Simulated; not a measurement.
# Alloy of GaAs and AlAs (24 of 32 Ga sites exchanged), 64 atoms

Wanted: the relaxed alloy cell and its gap (PBEsol and HSE06).

Method: density functional theory, PAW datasets, plane waves.

## 1. Starting point

64 atoms (24 Al, 8 Ga, 32 As); a = 11.341 Å, b = 11.341 Å, c = 11.341 Å, α = 90.00°, β = 90.00°, γ = 90.00°. All atoms were shaken off their sites by about 0.02 Å along each axis.

Steps to follow: (2) PBEsol cell relaxation at the single k point (¼, ¼, ¼), on 1 × NVIDIA GB300 Max-Q with 8 threads of Arm Neoverse-V2; (3) HSE06 single point at the Γ point alone, on 1 × NVIDIA GB300 Max-Q with 8 threads of Arm Neoverse-V2.

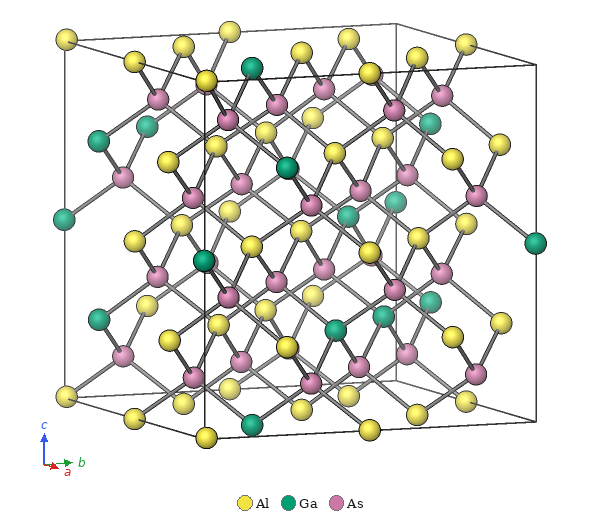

The starting cell, seen slightly off an axis (aluminium yellow, gallium teal, arsenic pink). Atoms on faces are repeated.

## 2. Relaxing cell and atoms with PBEsol

File in.yaml:

```yaml
crystal:
  lattice:
    - [11.341148, 0.000000, 0.000000]
    - [0.000000, 11.341148, 0.000000]
    - [0.000000, 0.000000, 11.341148]
  atoms:
    - { symbol: Al, position: [0.998485, 0.006446, 0.003216] }
    - { symbol: Al, position: [0.998048, 0.498690, 0.000783] }
    - { symbol: Al, position: [0.001434, 0.497172, 0.498730] }
    - { symbol: Al, position: [0.500883, 0.999249, 0.999279] }
    - { symbol: Al, position: [0.499188, 0.000784, 0.496612] }
    - { symbol: Al, position: [0.503549, 0.502161, 0.000643] }
    - { symbol: Al, position: [0.501027, 0.501530, 0.501038] }
    - { symbol: Al, position: [0.250848, 0.253012, 0.000370] }
    - { symbol: Al, position: [0.248875, 0.248143, 0.500794] }
    - { symbol: Al, position: [0.251415, 0.750487, 0.998120] }
    - { symbol: Al, position: [0.746783, 0.248956, 0.498006] }
    - { symbol: Al, position: [0.750823, 0.746124, 0.003132] }
    - { symbol: Al, position: [0.751240, 0.749734, 0.497862] }
    - { symbol: Al, position: [0.252053, 0.499335, 0.250995] }
    - { symbol: Al, position: [0.251326, 0.500994, 0.748146] }
    - { symbol: Al, position: [0.751336, 0.999472, 0.247814] }
    - { symbol: Al, position: [0.747341, 0.996957, 0.747407] }
    - { symbol: Al, position: [0.748278, 0.498978, 0.747984] }
    - { symbol: Al, position: [0.001015, 0.248350, 0.246016] }
    - { symbol: Al, position: [0.998526, 0.749192, 0.249446] }
    - { symbol: Al, position: [0.000311, 0.747799, 0.748084] }
    - { symbol: Al, position: [0.501830, 0.252184, 0.250146] }
    - { symbol: Al, position: [0.496804, 0.247956, 0.750317] }
    - { symbol: Al, position: [0.498699, 0.748542, 0.749463] }
    - { symbol: Ga, position: [0.999233, 0.998763, 0.499552] }
    - { symbol: Ga, position: [0.247329, 0.750678, 0.500224] }
    - { symbol: Ga, position: [0.749317, 0.248948, 0.998576] }
    - { symbol: Ga, position: [0.249704, 0.998148, 0.248317] }
    - { symbol: Ga, position: [0.247015, 0.998361, 0.747793] }
    - { symbol: Ga, position: [0.751073, 0.500610, 0.251537] }
    - { symbol: Ga, position: [0.000916, 0.248441, 0.748048] }
    - { symbol: Ga, position: [0.496241, 0.752795, 0.248904] }
    - { symbol: As, position: [0.123922, 0.123957, 0.125330] }
    - { symbol: As, position: [0.121853, 0.124405, 0.625694] }
    - { symbol: As, position: [0.124378, 0.622588, 0.122805] }
    - { symbol: As, position: [0.125016, 0.622415, 0.625490] }
    - { symbol: As, position: [0.625097, 0.125394, 0.123228] }
    - { symbol: As, position: [0.625594, 0.122733, 0.626790] }
    - { symbol: As, position: [0.625762, 0.623376, 0.128919] }
    - { symbol: As, position: [0.628997, 0.626677, 0.622552] }
    - { symbol: As, position: [0.378344, 0.372637, 0.126867] }
    - { symbol: As, position: [0.374858, 0.375402, 0.624080] }
    - { symbol: As, position: [0.375903, 0.873879, 0.123727] }
    - { symbol: As, position: [0.375263, 0.874996, 0.625048] }
    - { symbol: As, position: [0.875220, 0.373850, 0.123322] }
    - { symbol: As, position: [0.872831, 0.375507, 0.621637] }
    - { symbol: As, position: [0.871853, 0.872720, 0.124467] }
    - { symbol: As, position: [0.874613, 0.873143, 0.624432] }
    - { symbol: As, position: [0.374758, 0.121782, 0.376919] }
    - { symbol: As, position: [0.378178, 0.122053, 0.873915] }
    - { symbol: As, position: [0.372313, 0.625160, 0.372659] }
    - { symbol: As, position: [0.374174, 0.624390, 0.877855] }
    - { symbol: As, position: [0.875062, 0.124868, 0.376545] }
    - { symbol: As, position: [0.873921, 0.123686, 0.873354] }
    - { symbol: As, position: [0.875581, 0.626036, 0.373662] }
    - { symbol: As, position: [0.878508, 0.622995, 0.876771] }
    - { symbol: As, position: [0.124557, 0.377768, 0.374603] }
    - { symbol: As, position: [0.130065, 0.372516, 0.875464] }
    - { symbol: As, position: [0.125538, 0.872309, 0.371810] }
    - { symbol: As, position: [0.124980, 0.874909, 0.877070] }
    - { symbol: As, position: [0.625870, 0.374575, 0.378995] }
    - { symbol: As, position: [0.625124, 0.376330, 0.874814] }
    - { symbol: As, position: [0.625226, 0.873310, 0.377786] }
    - { symbol: As, position: [0.625562, 0.874422, 0.876255] }
  symmetry: { detect: false }
kpoints:
  mp_grid: { grid: [1, 1, 1], shift: [0.25, 0.25, 0.25] }
hamiltonian:
  xc: pbesol
scf:
  occupations: { method: fermi_dirac, width: 0.01 }
relax:
  f_tol: 0.03
  max_steps: 80
  escape_saddle: false
  adjacent_minimum: "off"
  cell: { fix: [shape] }
output:
  forces: true
  eigenvalues: true
  populations: true
```

Started as:

```
$ dft run in.yaml --threads 8 --pin off --max-ram 76000MiB --runs-dir r --events-out ev --progress --plain --backend cuda --devices 0,
```

Only the run's report was kept, not its log:

```tsv
item	value
plane waves	28425
k points	1
bands	394
electrons	656
SCF iterations of the last step	6
free energy (eV)	-196577.3052
E at zero smearing (eV)	-196577.3052
Fermi energy (eV)	7.414
largest force (eV/Å)	0.015 on atom 50
pressure (GPa)	0.01
```

It took 8.8 s on 1 × NVIDIA GB300 Max-Q with 8 threads of Arm Neoverse-V2, shared host; peak host memory 2.3 GiB.

The walk (solves on a freshly chosen basis count as rows, and their energies jump a little):

```tsv
accepted step	energy change (eV)	largest force component (eV/Å)	SCF cycles	pressure (GPa)
1	0.000	0.787	8	0.11
2	-0.379	0.152	6	0.10
3	-0.401	0.013	5	0.01
4	-0.402	0.013	6	0.01
```

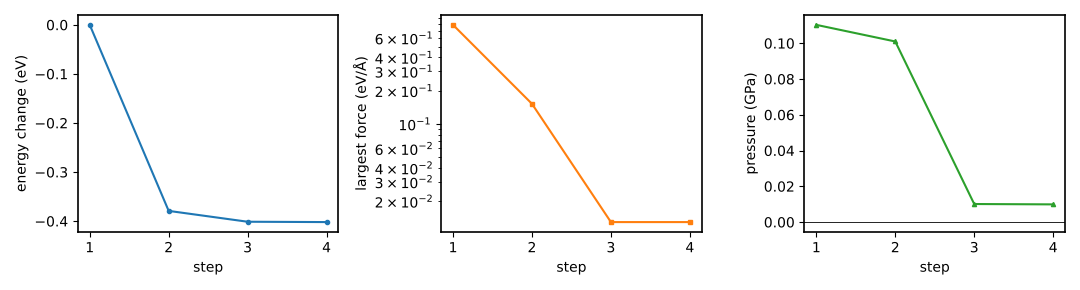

Energy, largest force component and pressure along the relaxation.

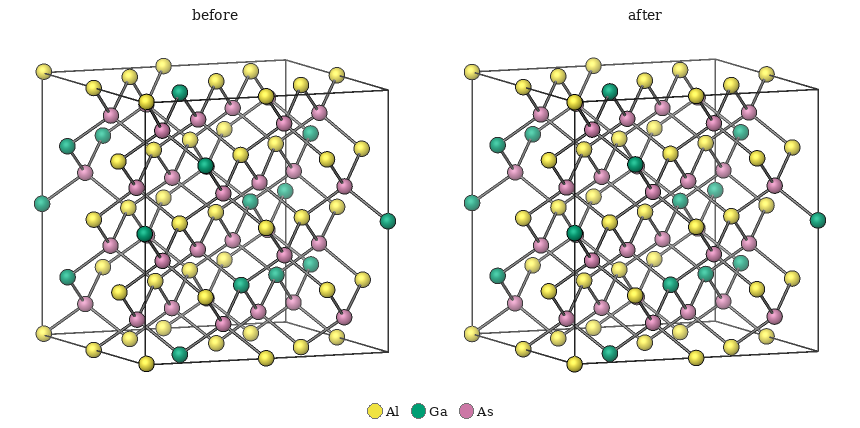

The cell before and after the relaxation.

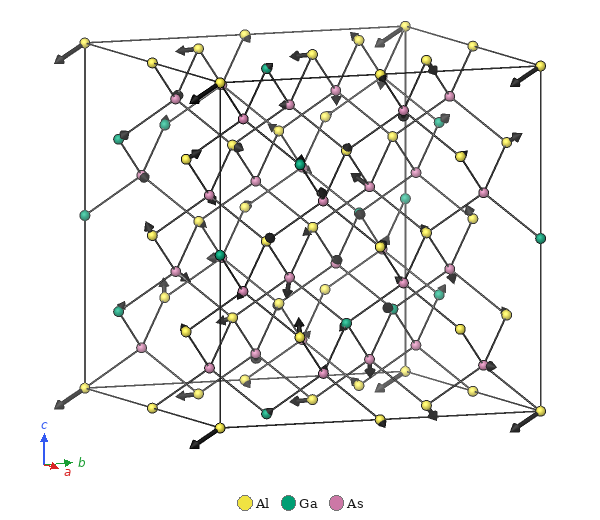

The relaxed cell; black arrows show the larger shifts of the atoms, drawn 15 times longer.

|  | before | after | change |
| --- | --- | --- | --- |
| a (Å) | 11.341 | 11.342 | +0.01 % |
| b (Å) | 11.341 | 11.342 | +0.01 % |
| c (Å) | 11.341 | 11.342 | +0.01 % |
| volume (Å³/atom) | 22.792 | 22.799 | +0.03 % |

Bond lengths by pair after relaxation (within a distance cut, which drops stretched bonds):

```tsv
pair	count	mean (Å)	spread (Å)	least	most
Al–As	96	2.456	0.002	2.452	2.461
As–Ga	32	2.454	0.002	2.451	2.458
```

Top filled level 6.471 eV, lowest empty level 8.353 eV: 1.88 eV apart at the single k point (¼, ¼, ¼).

## 3. HSE06 single point

File in.yaml:

```yaml
crystal:
  lattice:
    - [11.342247, 0.000000, 0.000000]
    - [0.000000, 11.342247, 0.000000]
    - [0.000000, 0.000000, 11.342247]
  atoms:
    - { symbol: Al, position: [0.000100, 0.999459, 0.999691] }
    - { symbol: Al, position: [0.999524, 0.499282, 0.999331] }
    - { symbol: Al, position: [0.000101, 0.499174, 0.499675] }
    - { symbol: Al, position: [0.500101, 0.999230, 0.999686] }
    - { symbol: Al, position: [0.499661, 0.999301, 0.499575] }
    - { symbol: Al, position: [0.499923, 0.498930, 0.999944] }
    - { symbol: Al, position: [0.500199, 0.499813, 0.499346] }
    - { symbol: Al, position: [0.249633, 0.248757, 0.999874] }
    - { symbol: Al, position: [0.249860, 0.249554, 0.499618] }
    - { symbol: Al, position: [0.249840, 0.749388, 0.999644] }
    - { symbol: Al, position: [0.750330, 0.249069, 0.499651] }
    - { symbol: Al, position: [0.749766, 0.748913, 0.999859] }
    - { symbol: Al, position: [0.749682, 0.749334, 0.499445] }
    - { symbol: Al, position: [0.249830, 0.499550, 0.249611] }
    - { symbol: Al, position: [0.249942, 0.499327, 0.749447] }
    - { symbol: Al, position: [0.750024, 0.999097, 0.249366] }
    - { symbol: Al, position: [0.749884, 0.999325, 0.749397] }
    - { symbol: Al, position: [0.750134, 0.498942, 0.749713] }
    - { symbol: Al, position: [0.999727, 0.248758, 0.249862] }
    - { symbol: Al, position: [0.999580, 0.749159, 0.249298] }
    - { symbol: Al, position: [0.000299, 0.749486, 0.749177] }
    - { symbol: Al, position: [0.500307, 0.249416, 0.249138] }
    - { symbol: Al, position: [0.499986, 0.249157, 0.749630] }
    - { symbol: Al, position: [0.499759, 0.749167, 0.749814] }
    - { symbol: Ga, position: [0.000688, 0.999384, 0.500100] }
    - { symbol: Ga, position: [0.250129, 0.750125, 0.499803] }
    - { symbol: Ga, position: [0.750545, 0.249928, 0.999814] }
    - { symbol: Ga, position: [0.250394, 0.999341, 0.250483] }
    - { symbol: Ga, position: [0.249800, 0.999619, 0.749651] }
    - { symbol: Ga, position: [0.749860, 0.499692, 0.249864] }
    - { symbol: Ga, position: [0.000060, 0.249254, 0.750012] }
    - { symbol: Ga, position: [0.499785, 0.749733, 0.249912] }
    - { symbol: As, position: [0.124988, 0.123872, 0.125077] }
    - { symbol: As, position: [0.124948, 0.124533, 0.624979] }
    - { symbol: As, position: [0.124896, 0.624388, 0.124529] }
    - { symbol: As, position: [0.125260, 0.624545, 0.624230] }
    - { symbol: As, position: [0.625427, 0.124582, 0.124206] }
    - { symbol: As, position: [0.624967, 0.124450, 0.624677] }
    - { symbol: As, position: [0.624402, 0.624240, 0.124994] }
    - { symbol: As, position: [0.625123, 0.624422, 0.624914] }
    - { symbol: As, position: [0.374858, 0.374386, 0.124757] }
    - { symbol: As, position: [0.375342, 0.374624, 0.624632] }
    - { symbol: As, position: [0.374713, 0.874377, 0.124828] }
    - { symbol: As, position: [0.374881, 0.874650, 0.624960] }
    - { symbol: As, position: [0.874968, 0.374638, 0.125078] }
    - { symbol: As, position: [0.875286, 0.374083, 0.624733] }
    - { symbol: As, position: [0.874942, 0.874351, 0.124345] }
    - { symbol: As, position: [0.875153, 0.874461, 0.624282] }
    - { symbol: As, position: [0.375320, 0.124843, 0.374870] }
    - { symbol: As, position: [0.375068, 0.124416, 0.874798] }
    - { symbol: As, position: [0.374684, 0.624853, 0.374589] }
    - { symbol: As, position: [0.375110, 0.624295, 0.874982] }
    - { symbol: As, position: [0.875100, 0.123710, 0.374979] }
    - { symbol: As, position: [0.874894, 0.124458, 0.874583] }
    - { symbol: As, position: [0.875099, 0.624459, 0.375000] }
    - { symbol: As, position: [0.874989, 0.624588, 0.874426] }
    - { symbol: As, position: [0.124859, 0.374452, 0.374605] }
    - { symbol: As, position: [0.125157, 0.374365, 0.874834] }
    - { symbol: As, position: [0.124864, 0.874163, 0.374527] }
    - { symbol: As, position: [0.125051, 0.874627, 0.874457] }
    - { symbol: As, position: [0.625116, 0.374345, 0.374646] }
    - { symbol: As, position: [0.625065, 0.374148, 0.874828] }
    - { symbol: As, position: [0.624864, 0.874502, 0.374687] }
    - { symbol: As, position: [0.625020, 0.874290, 0.874753] }
kpoints:
  mp_grid: { grid: [1, 1, 1] }
hamiltonian:
  xc: hse06
scf:
  occupations: { method: fermi_dirac, width: 0.01 }
output:
  forces: true
  eigenvalues: true
  populations: true
  eigenstates: { kpoints: [[0, 0, 0]], e_range: [-6.0, 6.0], localisation: true }
```

Started as:

```
$ dft run in.yaml --threads 8 --pin off --max-ram 76000MiB --runs-dir r --events-out ev --progress --plain --backend cuda --devices 0,
```

From the report of the run (the log itself wasn't saved):

```tsv
item	value
plane waves	28425
k points	1
bands	394
electrons	656
SCF iterations	21
outer exchange loops	2
free energy (eV)	-198640.7521
E at zero smearing (eV)	-198640.7521
Fermi energy (eV)	7.371
largest force (eV/Å)	0.070 on atom 37
```

Run time: 40 s. Hardware: 1 × NVIDIA GB300 Max-Q with 8 threads of Arm Neoverse-V2, shared host; peak host memory 4.8 GiB.

At the Γ point alone the filled levels end at 6.331 eV and the empty ones begin at 8.410 eV, a spacing of 2.08 eV.

Frontier states and how far they spread:

```tsv
level (eV)	spin	filling	atoms sharing it	main element	its share	largest atom
0.00	both	2.00	51.1	As	0.75	–
0.00	both	2.00	50.7	As	0.75	–
0.00	both	2.00	51.0	As	0.75	–
2.08	both	0.00	57.5	Al	0.52	–
2.08	both	0.00	57.6	Al	0.52	–
2.08	both	0.00	57.7	Al	0.52	–
2.38	both	0.00	28.5	As	0.45	–
2.51	both	0.00	42.4	As	0.44	–
```

Forces by HSE06 reach 0.07 eV/Å at most on these atoms (on As37).

## 4. Outcome

```
             level         time   k points  top filled to lowest empty (eV)
PBEsol, relaxation  8.8 s (GPU)  (¼, ¼, ¼)                             1.88
             HSE06   40 s (GPU)          Γ                             2.08
```

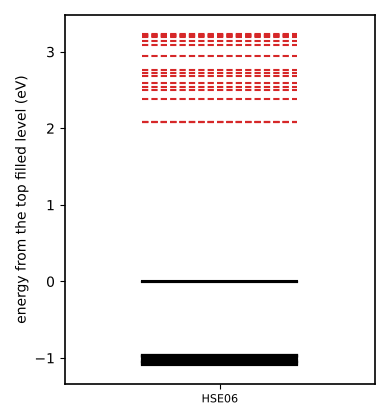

Levels near the gap by HSE06: filled black, empty red and dashed.

| quantity | value |
| --- | --- |
| relaxation | 4 recorded steps, 0.40 eV gained |
| largest shift | 0.09 Å (Al1) |
| relaxed cell | a = 11.342 Å, b = 11.342 Å, c = 11.342 Å, α = 90.00°, β = 90.00°, γ = 90.00° |
| mean bonds | Al–As 2.456, As–Ga 2.454 Å |

**Reading.** The relaxation lowers the energy by 0.40 eV; the largest shift is 0.09 Å (Al1), while the volume changes by +0.0 %. The kinds of bond differ by only 0.00 Å. The relaxation ran on other k points, so part of any difference from the later rows can come from the mesh. No spin–orbit coupling is included; with elements this heavy it would shift the edges. With one k point the spacing samples only the states that fold onto it, so it can exceed the gap over the zone.
